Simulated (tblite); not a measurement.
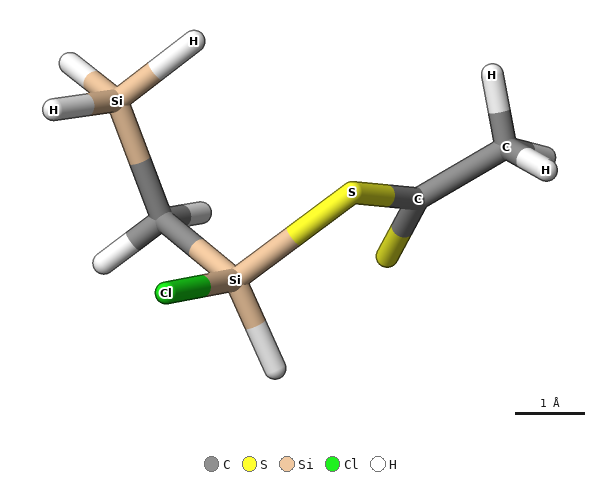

Fig. 1: The input geometry (stick view, seen at a tilt). Bond lengths as drawn: Cl–Si 2.02 Å, C–C 1.49 Å, C–H 1.09 Å, C–S 1.63 to 1.73 Å, C–Si 1.89 to 1.92 Å, H–Si 1.45 to 1.46 Å and S–Si 2.21 Å.

## Frequency calculation, with input and output: C$_{3}$H$_{9}$ClS$_{2}$Si$_{2}$

- system: C$_{3}$H$_{9}$ClS$_{2}$Si$_{2}$
- method: GFN2-xTB harmonic vibrations, gas phase (tblite 0.8.0)

It belongs to a series of runs on one base structure; here: H on Si replaced by CH2SiH3.

## Output
```
mode    cm-1     km/mol
  1      18.0      0.01
  2      39.0      3.40
  3      56.3      0.03
  4      67.4      0.49
  5      94.6     11.43
  6      98.7      0.01
  7     109.1      6.82
  8     125.6      4.08
  9     168.9      3.23
 10     255.5      7.38
 11     286.0      6.17
 12     335.2      3.09
 13     401.3      1.41
 14     442.4     36.75
 15     483.4     99.98
 16     499.0     14.30
 17     526.9     18.89
 18     580.7     78.90
 19     622.0     26.25
 20     665.8     21.74
 21     694.3    122.24
 22     712.1    284.69
 23     774.9    184.59
 24     778.3    297.22
 25     784.9    407.00
 26     817.8     23.95
 27     886.9     65.81
 28     986.2      7.06
 29    1016.7     15.66
 30    1112.3     94.16
 31    1134.2    102.94
 32    1212.3     89.39
 33    1380.6     32.33
 34    1435.9      4.60
 35    1443.3      9.55
 36    1451.7      1.02
 37    2265.6    376.97
 38    2269.1    188.25
 39    2283.9    200.99
 40    2321.9    153.54
 41    2983.2     23.58
 42    2993.1      2.57
 43    2996.5      4.10
 44    3008.6      5.78
 45    3044.0      6.51
```

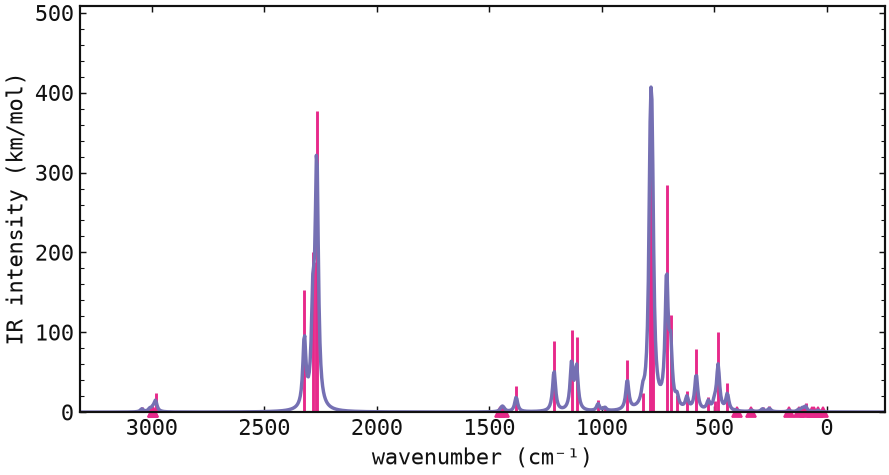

Fig. 2: Harmonic infrared spectrum, unscaled: sticks (degenerate modes added up, dark ones marked on the axis) with a Lorentzian envelope of 16 cm⁻¹ full width, scaled to the tallest stick. 45 modes from 18 to 3044 cm⁻¹, none imaginary. The strongest line is at 785 cm⁻¹ (407 km/mol).

This output came from the following input.

## Input
```
{"job": {"kind": "ir", "xc": "GFN2-xTB", "basis": "xTB"}, "charge": 0, "multiplicity": 1}
C     -3.144628     0.970129     0.181729
C     -1.976533     0.085592    -0.080925
S     -1.809391    -1.367635     0.648439
S     -0.825808     0.718434    -1.206280
Si     0.633682    -0.936017    -1.283779
Cl     1.840651    -0.402205    -2.810974
C      1.614795    -1.007117     0.331380
Si     2.529589     0.598710     0.846003
H     -3.842551     0.482513     0.857790
H     -3.648220     1.213736    -0.753617
H     -2.807087     1.908070     0.623521
H     -0.131262    -2.098743    -1.703306
H      0.948381    -1.296625     1.142782
H      2.348137    -1.808384     0.241740
H      1.574886     1.705832     0.915961
H      3.579597     0.888373    -0.128838
H      3.108764     0.357368     2.168465
```

The first line tells a small driver script what to run in tblite; the rest is the geometry in Å.

Launched with:
```bash
OMP_NUM_THREADS=1 python <driver script> task.json out
```

## Key numbers

- outcome: converged
- total energy: −695.6727 eV
- zero-point energy: 66.7100 kcal/mol
- hardware: 1 CPU thread, shared host
- wall time: 1.8 s
- peak memory: 0.18 GiB

Hardware used: one thread of Arm Neoverse N1. The machine was shared with other jobs.
